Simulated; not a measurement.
# Where Se sits on Cr(100)

Se atoms on one face of a Cr(100) slab of five planes, one for every four atoms of the outermost plane. The atoms were relaxed with PBE. Deeper planes are drawn paler.

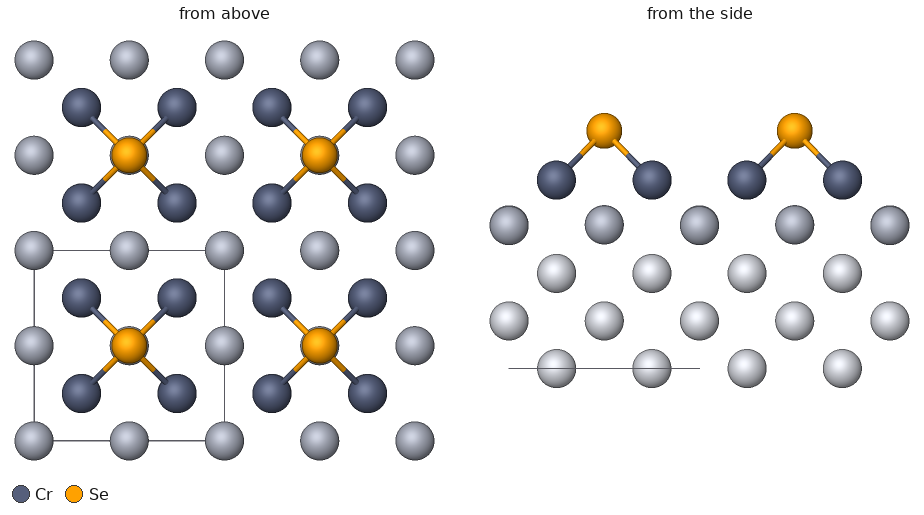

Each Se sits in a hollow between four atoms, 1.49 Å above the outermost plane of Cr, with Se–Cr distances of 2.53 Å. Whether another site would be lower in energy isn't told by this run.

Measured cost: 11 min on 4 threads of Arm Neoverse V1, shared host (relaxation of atoms and DOS, PBE, spin-polarised, Cr20Se, 21 atoms, k-mesh 5×5×1, cutoff 420 eV).
